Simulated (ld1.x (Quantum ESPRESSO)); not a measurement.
# Cd: generating and testing an ultrasoft potential

Do these settings give a usable potential? It is generated, then checked for transferability, scattering, ghosts and hardness.

The numbers are computed with ld1.x (Quantum ESPRESSO) 7.5 (PBE, scalar-relativistic, spin-unpolarised reference atom).

### Step 1. The atom and the settings

Typed settings, in words:

* element: cadmium (Cd, Z = 48)
* type: ultrasoft
* frozen core: [Ar] 3d10
* valence charge: 20
* reference configuration: 4s2 4p6 4d10 5s2 5p0
* partial waves: 4s (bound): rcut 1.20, rcutus 1.45 bohr; 5s (bound): rcut 1.20, rcutus 1.45 bohr; 4p (bound): rcut 1.40, rcutus 1.55 bohr; 5p (bound, empty): rcut 1.40, rcutus 1.55 bohr; 4d (bound): rcut 1.75, rcutus 1.95 bohr; 4d channel at 0.75 Ry: rcut 1.75, rcutus 1.95 bohr
* local potential: all-electron potential smoothed inside 1.10 bohr (lloc = -1)
* core correction: a·sin(br)/r model core, default radius (core density twice the valence density)
* augmentation charge: PSQ, inside the norm-conserving radii

An earlier all-electron run gives the scale for the radii.

All-electron outer shells of the reference configuration (PBE, scalar-relativistic, ld1.x):

```json
{"shell": "3p", "level (eV)": "-601.27", "outermost node (bohr)": "0.14", "outermost maximum (bohr)": "0.32"}
{"shell": "3d", "level (eV)": "-393.64", "outermost node (bohr)": "–", "outermost maximum (bohr)": "0.27"}
{"shell": "4s", "level (eV)": "-105.92", "outermost node (bohr)": "0.43", "outermost maximum (bohr)": "0.79"}
{"shell": "4p", "level (eV)": "-66.97", "outermost node (bohr)": "0.43", "outermost maximum (bohr)": "0.84"}
{"shell": "4d", "level (eV)": "-11.73", "outermost node (bohr)": "0.42", "outermost maximum (bohr)": "0.98"}
{"shell": "5s", "level (eV)": "-5.66", "outermost node (bohr)": "1.07", "outermost maximum (bohr)": "2.35"}
{"shell": "5p", "level (eV)": "-1.18", "outermost node (bohr)": "1.20", "outermost maximum (bohr)": "3.33"}
```

### Step 2. Generating the potential

Cd.in

```
 &input
   title='Cd', zed=48., rel=1, dft='PBE', iswitch=3,
   config='[Kr] 4d10 5s2 5p0',
   nld=3, rlderiv=2.15, eminld=-10.0, emaxld=5.0, deld=0.04
 /
 &inputp
   pseudotype=3, tm=.true., lloc=-1, rcloc=1.10,
   nlcc=.true.,
   which_augfun='PSQ', rmatch_augfun_nc=.true.,
   file_pseudopw='Cd.UPF', file_wfcaegen='ae.wfc', file_wfcncgen='nc.wfc', file_beta='beta', file_chi='chi', file_wfcusgen='us.wfc'
 /
6
4S  1  0   2.00   0.00  1.20  1.45  0.0
5S  2  0   2.00   0.00  1.20  1.45  0.0
4P  2  1   6.00   0.00  1.40  1.55  0.0
5P  3  1   0.00   0.00  1.40  1.55  0.0
4D  3  2  10.00   0.00  1.75  1.95  0.0
4D  3  2   0.00   0.75  1.75  1.95  0.0
 &test
   configts(1)='4s2 4p6 4d10 5s2 5p0'
 /
```

On the command line:

```sh
ld1.x < Cd.in > Cd.out
```

What the program wrote to Cd.out (without the banner and most projector matrices):

```text
     Program LD1 v.7.5
     --------------------------- All-electron run ----------------------------

     Cd
     scalar relativistic calculation

     atomic number is 48.00
     dft =PBE   lsd =0 sic =0 latt =0  beta=0.20 tr2=1.0E-14
     Exchange-correlation= PBE
                           (   1   4   3   4   0   0   0)
     mesh =1239 r(mesh) =  99.86297 a.u. xmin = -7.00 dx = 0.01250
     1 Ry =  13.60569312 eV, c = 137.03599908

     n l     nl                  e(Ry)          e(Ha)          e(eV)
     1 0     1S 1( 2.00)     -1949.6083      -974.8042    -26525.7728
     2 0     2S 1( 2.00)      -289.4416      -144.7208     -3938.0529
     2 1     2P 1( 6.00)      -259.7080      -129.8540     -3533.5072
     3 0     3S 1( 2.00)       -53.9458       -26.9729      -733.9697
     3 1     3P 1( 6.00)       -44.1926       -22.0963      -601.2706
     4 0     4S 1( 2.00)        -7.7848        -3.8924      -105.9175
     4 1     4P 1( 6.00)        -4.9220        -2.4610       -66.9671
     3 2     3D 1(10.00)       -28.9318       -14.4659      -393.6377
     4 2     4D 1(10.00)        -0.8624        -0.4312       -11.7329
     5 0     5S 1( 2.00)        -0.4159        -0.2080        -5.6592
     5 1     5P 1( 0.00)        -0.0870        -0.0435        -1.1835

     final scf error:  7.0E-15 reached in  26 iterations

     Etot =  -11189.313619 Ry,   -5594.656809 Ha, -152238.367353 eV

     Ekin =   11643.488319 Ry,    5821.744159 Ha,  158417.728944 eV
     Encl =  -27054.241347 Ry,  -13527.120673 Ha, -368091.705440 eV
     Eh   =    4530.042769 Ry,    2265.021385 Ha,   61634.371750 eV
     Exc  =    -308.603360 Ry,    -154.301680 Ha,   -4198.762607 eV

     normalization and overlap integrals

     s(1S/1S) =  1.000000  <r> =   0.0304  <r2> =    0.0012  r(max) =   0.0196
     s(2S/2S) =  1.000000  <r> =   0.1317  <r2> =    0.0204  r(max) =   0.1112
     s(2P/2P) =  1.000000  <r> =   0.1149  <r2> =    0.0161  r(max) =   0.0888
     s(3S/3S) =  1.000000  <r> =   0.3583  <r2> =    0.1468  r(max) =   0.3259
     s(3P/3P) =  1.000000  <r> =   0.3571  <r2> =    0.1480  r(max) =   0.3178
     s(4S/4S) =  1.000000  <r> =   0.8791  <r2> =    0.8757  r(max) =   0.7916
     s(4P/4P) =  1.000000  <r> =   0.9602  <r2> =    1.0567  r(max) =   0.8427
     s(3D/3D) =  1.000000  <r> =   0.3347  <r2> =    0.1333  r(max) =   0.2668
     s(4D/4D) =  1.000000  <r> =   1.2895  <r2> =    2.0329  r(max) =   0.9790
     s(5S/5S) =  1.000000  <r> =   2.8995  <r2> =    9.7602  r(max) =   2.3486
     s(5P/5P) =  1.000000  <r> =   4.5624  <r2> =   25.1869  r(max) =   3.3328

     ------------------------ End of All-electron run ------------------------

     --------------------- Generating US pseudopotential ---------------------

      Generating local potential from pseudized AE potential:
      Matching radius rcloc =   1.1000

      Local pseudo, rcloc= 1.109 Estimated cut-off energy=    20.52 Ry

      Computing core charge for nlcc:

       r > 0.57 : true rho core
       r < 0.57 : rho core = a sin(br)/r    a=  48.86  b=   4.73

      Integrated core pseudo-charge :   7.51
      Wfc-us  4S rcutus= 1.461  Estimated cut-off energy=    26.04 Ry
      Wfc-us  5S rcutus= 1.461  Estimated cut-off energy=    52.59 Ry
      Wfc-us  4P rcutus= 1.535  Estimated cut-off energy=    36.28 Ry
      Wfc-us  5P rcutus= 1.535  Estimated cut-off energy=    66.89 Ry
      Wfc-us  4D rcutus= 1.972  Estimated cut-off energy=    30.53 Ry
      Wfc-us  4D rcutus= 1.972  Estimated cut-off energy=    53.04 Ry

     Q pseudized with Bessel functions
     Expected ecutrho=     250.7305 due to l1=  0   l2=  2

     ------------------- End of pseudopotential generation -------------------

     [... the all-electron block is printed once more ...]


     Computing logarithmic derivative in   2.13842
     Computing logarithmic derivative in   2.13842
     Computing the partial wave expansion
     R is outside the sphere for l=    0 j= 0.00
     R is outside the sphere for l=    0 j= 0.00
     R is outside the sphere for l=    1 j= 0.00
     R is outside the sphere for l=    1 j= 0.00
     R is outside the sphere for l=    2 j= 0.00
     R is outside the sphere for l=    2 j= 0.00

     ---------------------- Testing the pseudopotential ----------------------

     Cd
     scalar relativistic calculation

     atomic number is 48.00   valence charge is 20.00
     dft =PBE   lsd =0 sic =0 latt =0  beta=0.20 tr2=1.0E-14
     mesh =1239 r(mesh) =  99.86297 xmin = -7.00 dx = 0.01250

     n l     nl             e AE (Ry)        e PS (Ry)    De AE-PS (Ry)
     1 0     4S   1( 2.00)       -7.78479       -7.78474       -0.00005
     2 1     4P   1( 6.00)       -4.92199       -4.92194       -0.00004
     3 2     4D   1(10.00)       -0.86235       -0.86232       -0.00003
     2 0     5S   1( 2.00)       -0.41595       -0.41593       -0.00001
     3 1     5P   1( 0.00)       -0.08698       -0.08698       -0.00001

     eps = 7.1E-15  iter =  7

     Etot =  -11189.313619 Ry,   -5594.656809 Ha, -152238.367353 eV
     Etotps =  -364.399041 Ry,    -182.199520 Ha,   -4957.901526 eV

     Ekin =      75.071457 Ry,      37.535729 Ha,    1021.399209 eV
     Encl =    -775.512720 Ry,    -387.756360 Ha,  -10551.388076 eV
     Ehrt =     294.128438 Ry,     147.064219 Ha,    4001.821261 eV
     Ecxc =     -59.242402 Ry,     -29.621201 Ha,    -806.033944 eV
     (Ecc =     -23.523575 Ry,     -11.761787 Ha,    -320.054539 eV)
     Epseu=     101.156186 Ry,      50.578093 Ha,    1376.300024 eV

     ---------------------- End of pseudopotential test ----------------------
```

Wall time 1.2 s (1 thread of Neoverse-V1, shared host). This counts the later configuration tests of the new file too.

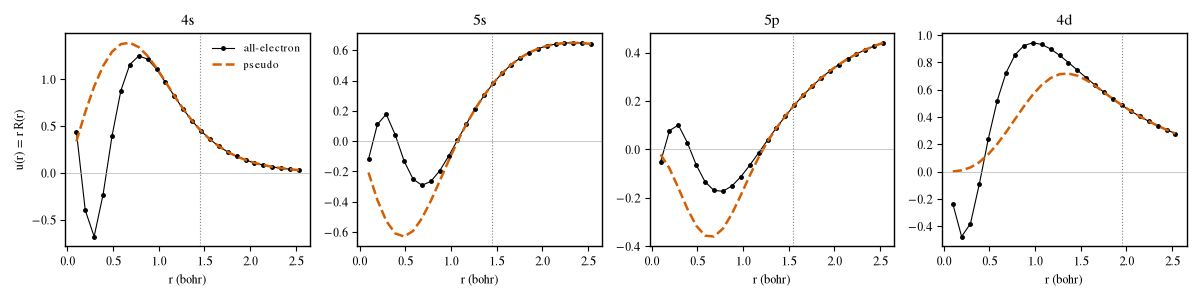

All-electron and pseudo partial waves (4s, 5s, 5p, 4d), with the matching radii dotted. The curves join 26 sampled radii, too few to resolve the innermost nodes.

### Step 3. Transferability test

Cd.test.in

```
 &input
   title='Cd', zed=48., rel=1, dft='PBE', iswitch=2,
   config='[Kr] 4d10 5s2 5p0'
 /
 &test
   file_pseudo='Cd.UPF', nconf=8,
   configts(1)='4s2 4p6 4d10 5s2 5p0',
   configts(2)='4s2 4p6 4d10 5s1 5p0',
   configts(3)='4s2 4p6 4d10 5s0 5p0',
   configts(4)='4s2 4p6 4d9 5s0 5p0',
   configts(5)='4s2 4p6 4d9 5s2 5p0',
   configts(6)='4s2 4p6 4d10 5s0 5p1',
   configts(7)='4s2 4p6 4d10 5s1 5p1',
   configts(8)='4s2 4p6 4d8 5s0 5p0'
 /
```

On the command line:

```sh
ld1.x < Cd.test.in > Cd.test.out
```

Cd.test.out, the pseudopotential blocks (excerpt; [...] marks lines left out):

```text
     ---------------------- Testing the pseudopotential ----------------------

     Cd
     scalar relativistic calculation

     atomic number is 48.00   valence charge is 20.00
     dft =PBE   lsd =0 sic =0 latt =0  beta=0.20 tr2=1.0E-14
     mesh =1239 r(mesh) =  99.86297 xmin = -7.00 dx = 0.01250

     n l     nl             e AE (Ry)        e PS (Ry)    De AE-PS (Ry)
     1 0     4S   1( 2.00)       -7.78479       -7.78474       -0.00005
     2 1     4P   1( 6.00)       -4.92199       -4.92194       -0.00004
     3 2     4D   1(10.00)       -0.86235       -0.86232       -0.00003
     2 0     5S   1( 2.00)       -0.41595       -0.41593       -0.00001
     3 1     5P   1( 0.00)       -0.08698       -0.08698       -0.00001

     eps = 7.1E-15  iter =  7

     Etot =  -11189.313619 Ry,   -5594.656809 Ha, -152238.367353 eV
     Etotps =  -364.399041 Ry,    -182.199520 Ha,   -4957.901526 eV

     Ekin =      75.071457 Ry,      37.535729 Ha,    1021.399209 eV
     Encl =    -775.512720 Ry,    -387.756360 Ha,  -10551.388076 eV
     Ehrt =     294.128438 Ry,     147.064219 Ha,    4001.821261 eV
     Ecxc =     -59.242402 Ry,     -29.621201 Ha,    -806.033944 eV
     (Ecc =     -23.523575 Ry,     -11.761787 Ha,    -320.054539 eV)
     Epseu=     101.156186 Ry,      50.578093 Ha,    1376.300024 eV

     ---------------------- End of pseudopotential test ----------------------

     ---------------------- Testing the pseudopotential ----------------------

     Cd
     [...]
     n l     nl             e AE (Ry)        e PS (Ry)    De AE-PS (Ry)
     1 0     4S   1( 2.00)       -8.43427       -8.43458        0.00031
     2 1     4P   1( 6.00)       -5.57265       -5.57286        0.00021
     3 2     4D   1(10.00)       -1.50745       -1.50785        0.00039
     2 0     5S   1( 1.00)       -0.95974       -0.95993        0.00019
     3 1     5P   1( 0.00)       -0.54202       -0.54222        0.00020

     eps = 5.8E-16  iter = 13

     Etot =  -11188.632128 Ry,   -5594.316064 Ha, -152229.095197 eV
     Etotps =  -363.717363 Ry,    -181.858682 Ha,   -4948.626829 eV
     dEtot_ae =       0.681491 Ry
     dEtot_ps =       0.681678 Ry,   Delta E=      -0.000187 Ry

     [...]
     ---------------------- End of pseudopotential test ----------------------
```

6 tests gave no usable energy difference (4s2 4p6 4d10 5s0 5p0; 4s2 4p6 4d9 5s0 5p0; 4s2 4p6 4d9 5s2 5p0; 4s2 4p6 4d10 5s0 5p1; others); the test run stopped with "negative norm?".

Energies count from the reference configuration 4s2 4p6 4d10 5s2 5p0; the error is all-electron less pseudo.

| valence configuration | charge | ΔE all-electron (eV) | error AE − PS (meV) |
| --- | --- | --- | --- |
| 4s2 4p6 4d10 5s1 5p0 | +1 | 9.272 | -2.5 |

### Step 4. Scattering by logarithmic derivatives

Taken from the files of the generation run. The phase is arctan(r·u′/u) with u = r·R, unwrapped, with energies in Ry. A pole is an energy at which the radial function vanishes at the test radius. The pseudo phase is shifted by a multiple of π to meet the all-electron one at the reference energy. Levels narrower than the energy grid can be missing from the poles. Left out: p, d, where the overlap operator is not positive , so their phases aren't trusted. The last column is the largest difference on the grid between −1 and +1 Ry.

```tsv
channel	radius (bohr)	reference (Ry)	poles AE	poles PS	window around the reference with phases within 0.05 rad (Ry)	largest difference near zero (rad)
s	2.14	-0.42	-7.74, 3.91	-7.74, 3.92	the whole range	0.000
```

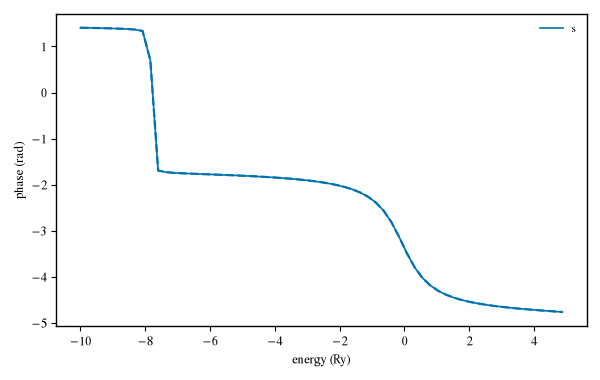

All-electron (solid) and pseudo (dashed) phases against energy.

### Step 5. Plane-wave convergence, by spherical Bessel functions

This step uses the generator's waves and projectors in a separate script. Basis: spherical Bessel functions vanishing at 20 bohr, q² up to the cutoff; potential fixed at the reference.

No cutoffs are read. The overlap operator is not positive in p, d (lowest eigenvalue -6.572), so the test is not defined there. The ghost test is not conclusive.

### Step 6. Summary of results

```
                                                quantity                                                  value
                                                 cutoffs                                         not determined
                                            bound ghosts                                         not determined
                            largest test error (AE − PS)  -2.5 meV, for 4s2 4p6 4d10 5s1 5p0 (6 tests unsolved)
largest phase difference near zero energy, channels read                                              0.000 rad
         lowest eigenvalue of the overlap (Bessel basis)                                             -6.572 (d)
               density cutoff estimated by the generator                                                 251 Ry
```

The overlap operator is not positive definite in p, d, so a plane-wave run would break down once the basis is large enough. The worst unpolarised test, 4s2 4p6 4d10 5s1 5p0, is off by 2.5 meV on 9.3 eV; by total energies transferability rates as very good where solved. The test run broke off, so later configurations gave nothing; the verdict rests on few tests. No cutoffs are read. Ghosts could not be judged. Near zero energy the phases of the channels with partial waves that could be evaluated agree within 0.001 rad.
